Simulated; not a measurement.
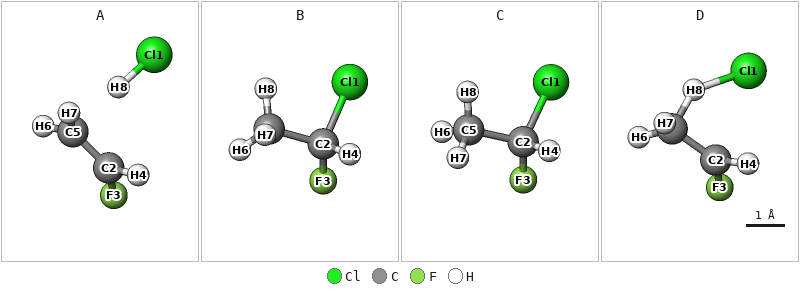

4 geometries from a converged minimum-energy path of C$_{2}$H$_{4}$ClF, shuffled. Style: ball-and-stick. Shown at a tilt.

The calculation used RKS B3LYP-D4/STO-3G. Set-up: 7 movable images; climbing image; force threshold 0.03 eV/Å; iteration limit 60; starting path through a guess of the saddle point.

### One of them is the converged climbing image. Which?

D. In order along the path, whose images run from 0 to 8: C (image 1, +0.6 kcal/mol), B (image 3, +4.2 kcal/mol), D (image 5, +68.3 kcal/mol), A (image 7, +45.2 kcal/mol). Breaking: C5–H8 (1.10 → 1.27 at the top → 1.75 Å), Cl1–C2 (1.90 → 2.67 at the top → 3.64 Å). Forming: Cl1–H8 (2.95 → 1.69 at the top → 1.39 Å).

Limits of the set-up: STO-3G is a minimal basis, so the numbers are rough.

Wall time of the runs: B3LYP-D4/STO-3G vibrational analysis, 43 s; B3LYP-D4/STO-3G path search (8 atoms), 1.7 min. They ran on one thread of Arm Neoverse V1. This isn't a like-for-like benchmark. The hosts were shared with other jobs. The program was a development build.
